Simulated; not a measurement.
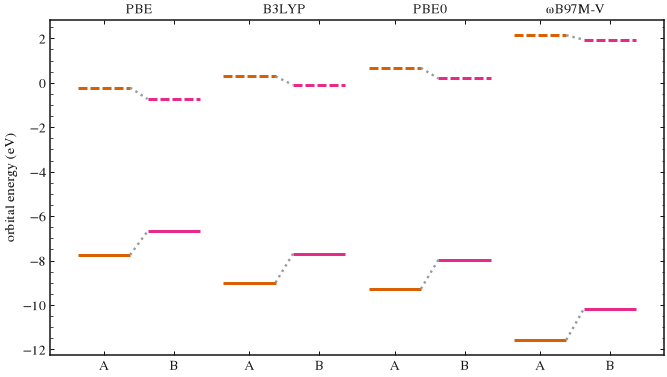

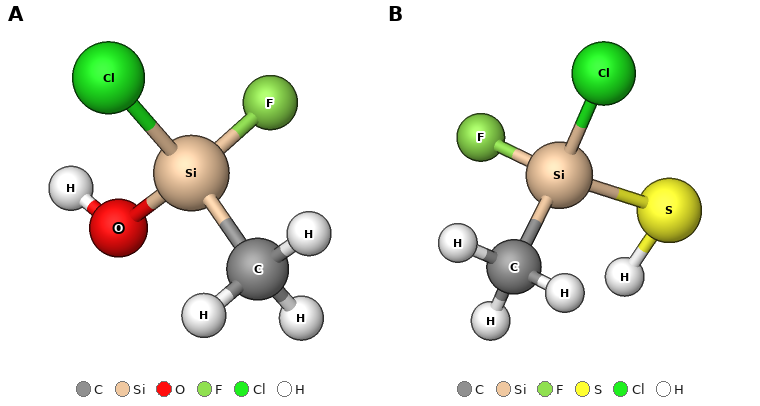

One change: A, CH₄ClFOSi (SMILES C[Si@](O)(F)Cl), becomes B, CH₄ClFSSi (SMILES C[Si@](F)(S)Cl). OH on Si is replaced by SH. HOMO (solid) and LUMO (dashed) computed in def2-TZVPP at PBE0-D4/def2-TZVP geometries, both minima by their frequencies, gas phase. Empty levels above zero depend strongly on the basis.

What does the change do to HOMO and LUMO?

Answer. PBE: the HOMO rises by 1.06 eV, the LUMO falls by 0.51 eV, and the separation goes from 7.52 to 5.95 eV. B3LYP: the HOMO rises by 1.30 eV, the LUMO falls by 0.38 eV, and the separation goes from 9.28 to 7.60 eV. PBE0: the HOMO rises by 1.31 eV, the LUMO falls by 0.47 eV, and the separation goes from 9.95 to 8.16 eV. ωB97M-V: the HOMO rises by 1.39 eV, the LUMO falls by 0.20 eV, and the separation goes from 13.71 to 12.12 eV.

Do the functionals agree on the effect?

Answer. They agree on the direction for both levels; the HOMO shift lies between 1.06 and 1.39 eV and the LUMO shift between −0.51 and −0.20 eV, while the separations themselves differ by up to 6.2 eV between functionals.
